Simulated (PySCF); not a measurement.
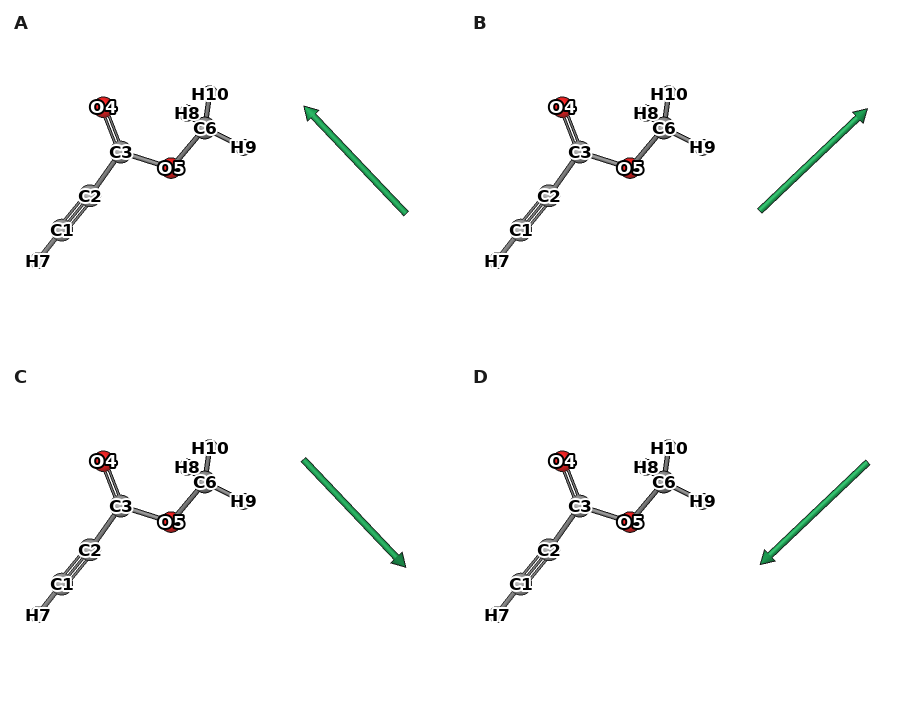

The same molecule four times, each with an arrow. The computed structure is the end point of a GFN2-xTB optimisation. No frequency run is at hand to confirm it as a minimum. Level of theory: PBE0/pcSseg-1, gas phase (PySCF 2.14.0).

> Which arrow points along the dipole moment, from the negative to the positive end?

C. The dipole moment is 1.85 D; it points from the side of O4 to the side of H9 (the outermost atoms at the two ends).

Cost: the PBE0/pcSseg-1 NMR shielding run behind this (10 atoms in its input) took 7.7 s of wall time on one thread (processor not recorded).
